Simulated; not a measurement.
**LaTl$_{3}$: geometry relaxation**

- system: LaTl$_{3}$ (4 atoms in the cell)
- method: DFT, PBE, plane waves, PAW

The structure was built on a prototype by a generator; it need not be a known phase.

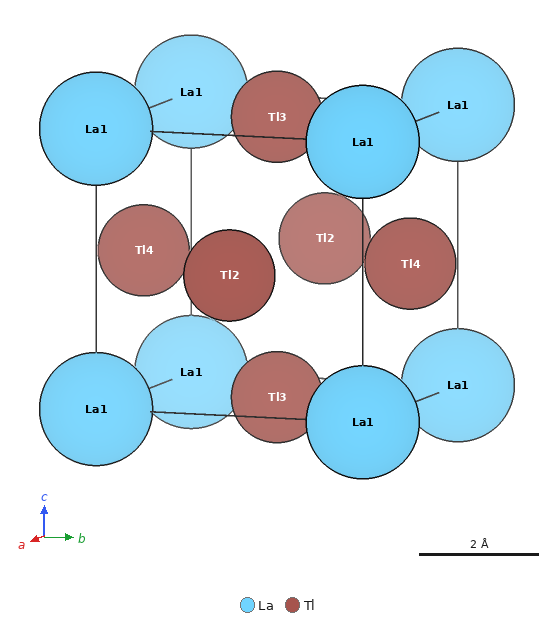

**Figure 1.** The starting structure (spheres-only view of the cell of the calculation, seen slightly off an axis; atoms are numbered from 1 in the order of the input). An atom can appear more than once, as a periodic image.

**Input**
```yaml
crystal:
  Lattice:
    - [4.7989986337, 0.0, 0.0]
    - [0.0, 4.7989986337, 0.0]
    - [0.0, 0.0, 4.7989986337]
  atoms:
    - { symbol: La, position: [0.0, 0.0, 0.0] }
    - { symbol: Tl, position: [0.0, 0.5, 0.5] }
    - { symbol: Tl, position: [0.5, 0.5, 0.0] }
    - { symbol: Tl, position: [0.5, 0.0, 0.5] }
basis:
  ecutwfc: 420
kpoints:
  mp_grid: { grid: [10, 10, 10] }
hamiltonian:
  xc: pbe
scf:
  occupations: { method: gaussian, width: 0.1 }
  max_iter: 50
output:
  forces: true
  eigenvalues: true
  stress: true
relax:
  adjacent_minimum: "off"
  f_tol: 0.005
  max_steps: 80
  cell: { stress_tol: 0.05 }
```

Machine: 4 threads of Arm Neoverse V1, 24 GiB of memory available, shared host.

Run as:
```bash
dft run input.yaml --threads 4 --pin off --max-ram 10240MiB --backend cpu --events-out ev --progress --plain --runs-dir out
```

**What the program printed**
```
Error: YAML parse error: error: line 2 column 3: unknown field `Lattice`, expected one of checkpoint, saddle_side, structure_sha256, lattice, periodic, space_group, setting, atoms, reduce_to_primitive, conventional_axes, supercell, defects, symmetry, host
 --> <input>:2:3
  |
1 | crystal:
2 |   Lattice:
  |   ^ unknown field `Lattice`, expected one of checkpoint, saddle_side, structure_sha256, lattice, periodic, space_group, setting, atoms, reduce_to_primitive, conventional_axes, supercell, defects, symmetry, host
3 |     - [4.7989986337, 0.0, 0.0]
4 |     - [0.0, 4.7989986337, 0.0]
  |
```

**Outcome**

| quantity | value |
| --- | --- |
| outcome | refused by the program |
| space group (tolerance 0.01 Å) | Pm-3m (221) |

**Diagnosis**

The input was spoiled on purpose: a misspelt key (`crystal.lattice`). The program refused the input: “YAML parse error: error: line 2 column 3: unknown field `Lattice`, expected one of checkpoint, saddle_side, structure_sha256, lattice, periodic, space_group, setting, atoms, reduce_to_primitive, conventional_axes, supercell, defects, symmetry, host --> <input>:2:3 | 1 | crystal: 2 | Lattice: | ^ unknown field …”

The run behind this (4 atoms in its input) lasted 0.02 s of wall time on 4 threads of Arm Neoverse V1. The machine was shared, so the time is rough. The program was a development build.
